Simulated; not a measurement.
# Calculations on Mg$_{12}$H

Part 1: Relaxation

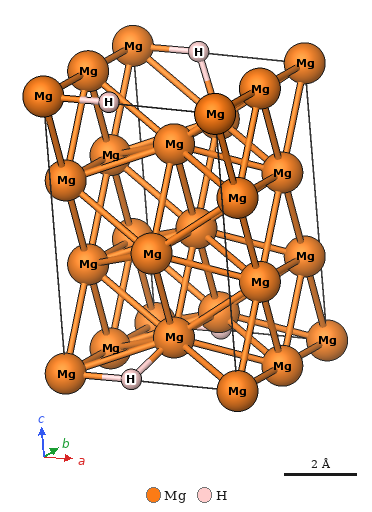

Starting structure of a defect cell of composition Mg12H. The picture is a ball-and-stick view of the cell of the calculation, reduced to other axes, seen slightly off an axis. Lengths and directions refer to the drawn axes.

It is an interstitial H in hcp Mg. The run was meant to prepare an end point of a later path (interstitial hop) calculation, from a guessed geometry; whether the relaxed structure still is that end point isn't judged here.

These are results of an electronic-structure code, DFT PBE, scalar-relativistic, plane waves, PAW, not measurements.

Input
```yaml
crystal:
  lattice:
    - [6.42, 0.0, 0.0]
    - [-4.815, 8.339825, 0.0]
    - [0.0, 0.0, 5.21304]
  atoms:
    - { symbol: Mg, position: [0.0, 0.0, 0.0] }
    - { symbol: Mg, position: [0.1666667, 0.2222222, 0.5] }
    - { symbol: Mg, position: [0.0, 0.3333333, 0.0] }
    - { symbol: Mg, position: [0.1666667, 0.5555556, 0.5] }
    - { symbol: Mg, position: [0.0, 0.6666667, 0.0] }
    - { symbol: Mg, position: [0.1666667, 0.8888889, 0.5] }
    - { symbol: Mg, position: [0.5, 0.0, 0.0] }
    - { symbol: Mg, position: [0.6666667, 0.2222222, 0.5] }
    - { symbol: Mg, position: [0.5, 0.3333333, 0.0] }
    - { symbol: Mg, position: [0.6666667, 0.5555556, 0.5] }
    - { symbol: Mg, position: [0.5, 0.6666667, 0.0] }
    - { symbol: Mg, position: [0.6666667, 0.8888889, 0.5] }
    - { symbol: H, position: [0.0010875, -0.0025559, 0.6194717] }
basis:
  ecutwfc: 420.0
kpoints:
  mp_grid: { grid: [4, 3, 4] }
hamiltonian:
  xc: pbe
scf:
  occupations: { method: gaussian, width: 0.1 }
  lower_state_search: "off"
relax:
  f_tol: 0.03
  max_steps: 60
  adjacent_minimum: "off"
```

Launched with:
```bash
dft run input.yaml --threads 4 --pin off --max-ram 10240MiB --backend cpu --events-out ev --progress --plain --runs-dir out
```

**What does the optimiser find from here?**

The energy falls by 35.7 meV per cell of the calculation in 3 geometry steps. The largest force component goes from 0.31 to 0.023 eV/Å. H13 moves most: 0.11 Å roughly along [3 0 −1]. Largest moves by element: H 0.11 Å, Mg 0.09 Å. The cell stays as it was. Near-neighbour distances that change, for instance: Mg2–Mg6 3.210 → 3.354 Å, Mg2–Mg12 3.210 → 3.334 Å, Mg6–Mg12 3.210 → 3.309 Å, Mg6–Mg12 (another image) 3.210 → 3.111 Å. Bond angles that change, for instance: Mg1–H13–Mg6 109.6° → 105.1°, Mg2–H13–Mg6 110.6° → 114.7°, Mg2–H13–Mg12 109.3° → 113.3°.

The structure at the end:

```
Mg H
1.0
     6.42000    0.00000    0.00000
    -4.81500    8.33982    0.00000
     0.00000    0.00000    5.21304
Mg H
12 1
Direct
  0.00129 0.00029 0.99143
  0.17282 0.23235 0.49727
  0.99950 0.33287 0.00336
  0.16221 0.55354 0.50128
  0.99898 0.66574 0.00212
  0.17080 0.88337 0.49828
  0.50010 0.99965 0.00518
  0.66713 0.22177 0.50808
  0.50202 0.33408 0.00618
  0.66897 0.55652 0.50437
  0.49775 0.66378 0.00434
  0.65613 0.88436 0.49832
  0.00339 0.00244 0.59926
```

After the run, drawn alike:

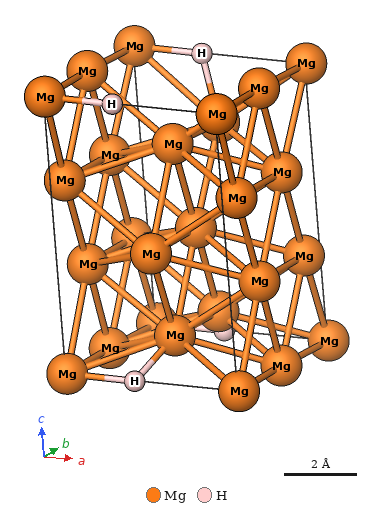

Limits of the set-up: the periodic images lie only 5.2 Å apart, so the values are limited by the cell's size.

Part 2: Relaxation

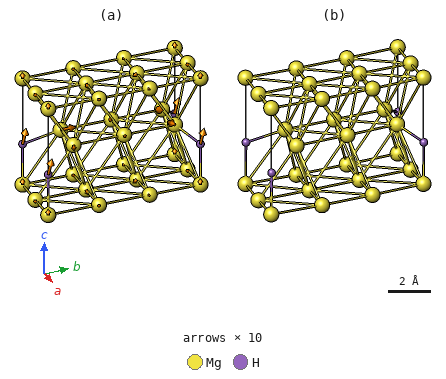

The structure of a defect cell of composition Mg$_{12}$H before (left) and after (right) a relaxation, at one scale. The orange arrows give the displacements, 10 times their true length.

The picture is a ball-and-stick view of the cell of the calculation, seen slightly off an axis.

It is an interstitial H in hcp Mg. The run was meant to prepare an end point of a later path (interstitial hop) calculation, from a guessed geometry; whether the relaxed structure still is that end point isn't judged here.

Theory: DFT PBE, scalar-relativistic, plane waves, PAW. (plane-wave cutoff 420 eV; k-point mesh 4 × 3 × 4; occupations gaussian; smearing width 0.1 eV; no spin polarisation; atoms relaxed in a fixed cell; force threshold 0.03 eV/Å; at most 60 steps)

**Summarise the run.**

The energy falls by 35.2 meV per cell of the calculation in 3 accepted moves (4 points after the start). The largest force component goes from 0.3 to 0.013 eV/Å. The line search rejected the trial step at point 3 of the run, counted from 0. The largest move is that of the H atom, 0.089 Å roughly along [1 0 3]. By element the largest moves are H 0.089 Å, Mg 0.083 Å. The cell doesn't change. Some distances before and after: Mg–Mg 3.210 → 3.349 Å, Mg–Mg 3.210 → 3.326 Å, Mg–Mg 3.210 → 3.108 Å, Mg–Mg 3.210 → 3.131 Å. Bond angles that change, for instance: Mg–H–Mg 109.9° → 114.1°, Mg–H–Mg 109.0° → 105.4°, Mg–H–Mg 107.9° → 105.6°. Cost: 18 s on 4 threads of Intel(R) Xeon(R) 6975P-C (Granite Rapids), with other jobs on the host, peak memory 0.96 GiB.

Limits of the set-up: the periodic images lie only 5.2 Å apart, so the values are limited by the cell's size.

Part 3: Path

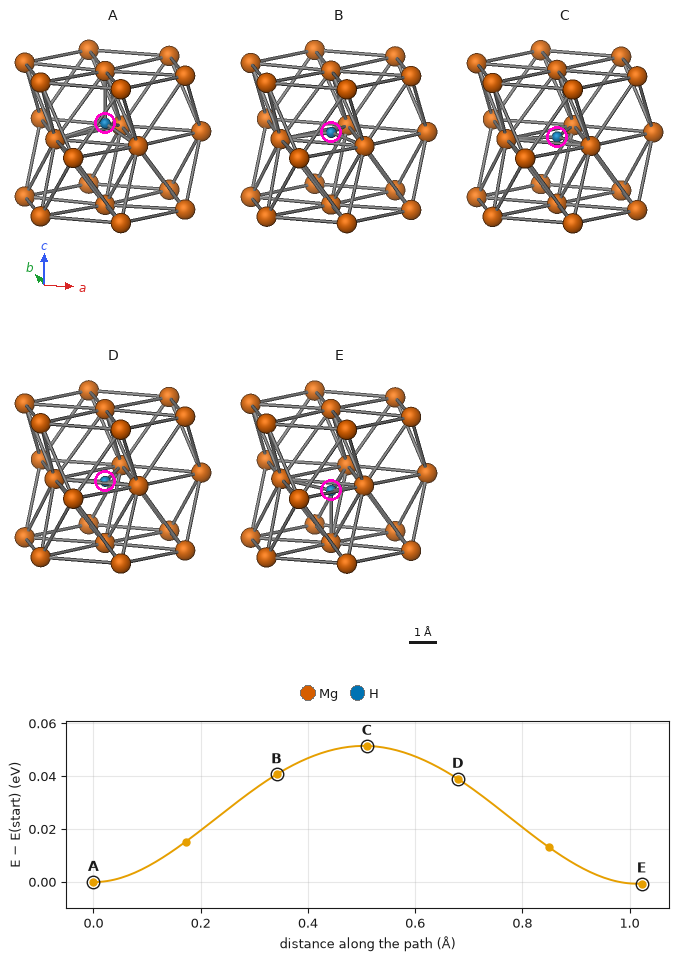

NEB run on Mg with an interstitial H (13 atoms in the cell). Images are numbered from 0 (start) to 6 (end). Frames A to E are images 0, 2, 3, 4, 6. A ball-and-stick model of the atoms within 4.7 Å of the middle of the path, seen slightly off an axis. The moving atom is ringed, with any periodic copies. Bonds to atoms that aren't drawn are left out.

All numbers below come from DFT PBE, scalar-relativistic, plane waves, PAW.

Input
```yaml
crystal:
  lattice:
    - [6.42, 0.0, 0.0]
    - [-4.815, 8.339825, 0.0]
    - [0.0, 0.0, 5.21304]
  atoms:
    - { symbol: Mg, position: [0.00128979, 0.00029499, -0.00856571] }
    - { symbol: Mg, position: [0.1728249, 0.23235174, 0.49727308] }
    - { symbol: Mg, position: [-0.00049961, 0.33287278, 0.00336186] }
    - { symbol: Mg, position: [0.16220768, 0.55353644, 0.50127831] }
    - { symbol: Mg, position: [-0.00101646, 0.6657391, 0.00212277] }
    - { symbol: Mg, position: [0.17079816, 0.88337071, 0.49827515] }
    - { symbol: Mg, position: [0.50009576, -0.00034905, 0.00517709] }
    - { symbol: Mg, position: [0.66712924, 0.22177238, 0.50807923] }
    - { symbol: Mg, position: [0.50202359, 0.334083, 0.00617701] }
    - { symbol: Mg, position: [0.66896506, 0.55652385, 0.50437278] }
    - { symbol: Mg, position: [0.49774965, 0.66377549, 0.00433742] }
    - { symbol: Mg, position: [0.65612531, 0.8843642, 0.49831897] }
    - { symbol: H, position: [0.00339463, 0.00244187, 0.59926376] }
basis:
  ecutwfc: 420.0
kpoints:
  mp_grid: { grid: [4, 3, 4] }
hamiltonian:
  xc: pbe
scf:
  occupations: { method: gaussian, width: 0.1 }
  lower_state_search: "off"
neb:
  images: 5
  f_tol: 0.05
  initial_path: linear
  max_iterations: 80
  optimiser: fire
  spring: 2.0
  final_atoms:
    - { symbol: Mg, position: [0.00035042, -0.00015712, 0.00626522] }
    - { symbol: Mg, position: [0.1720506, 0.23196762, 0.50156793] }
    - { symbol: Mg, position: [-0.00039845, 0.33347599, -0.00292434] }
    - { symbol: Mg, position: [0.16302872, 0.55403229, 0.49914662] }
    - { symbol: Mg, position: [-0.00126116, 0.66550759, -0.00173785] }
    - { symbol: Mg, position: [0.17097211, 0.88385293, 0.50172907] }
    - { symbol: Mg, position: [0.49981426, -7.424e-05, -0.0038328] }
    - { symbol: Mg, position: [0.66721592, 0.22254166, 0.49396989] }
    - { symbol: Mg, position: [0.50157372, 0.33457134, -0.00517838] }
    - { symbol: Mg, position: [0.66830732, 0.55644813, 0.49695011] }
    - { symbol: Mg, position: [0.49745424, 0.66420801, -0.00373038] }
    - { symbol: Mg, position: [0.6561779, 0.88522797, 0.50140389] }
    - { symbol: H, position: [0.00252187, 0.00210995, 0.39719135] }
  order_check: true
```

Command:
```bash
dft run input.yaml --threads 4 --pin off --max-ram 10240MiB --backend cpu --events-out ev --progress --plain --runs-dir out
```

Describe the mechanism and the energy profile.

The H atom travels furthest, 1.05 Å from end to end, along −c, on a straight line. At the highest image its nearest neighbour (Mg) is 1.96 Å away, against 1.99 Å at the start, and the surrounding atoms stand up to 0.04 Å off the mean of their end positions. The two ends have nearly the same energy, and the highest point, image 3, lies 0.052 eV above the start. The band converged in 7 iterations. The largest component of the band force went from 0.17 to 0.041 eV/Å. The climbing image converged on the top of the path. A check of its curvatures didn't confirm a first-order saddle.

Limits of the set-up: the periodic images lie only 5.2 Å apart, so the values are limited by the cell's size.

The run took 5.7 min on 4 threads of Intel(R) Xeon(R) 6975P-C (Granite Rapids), on a shared host, peak memory 3.1 GiB.
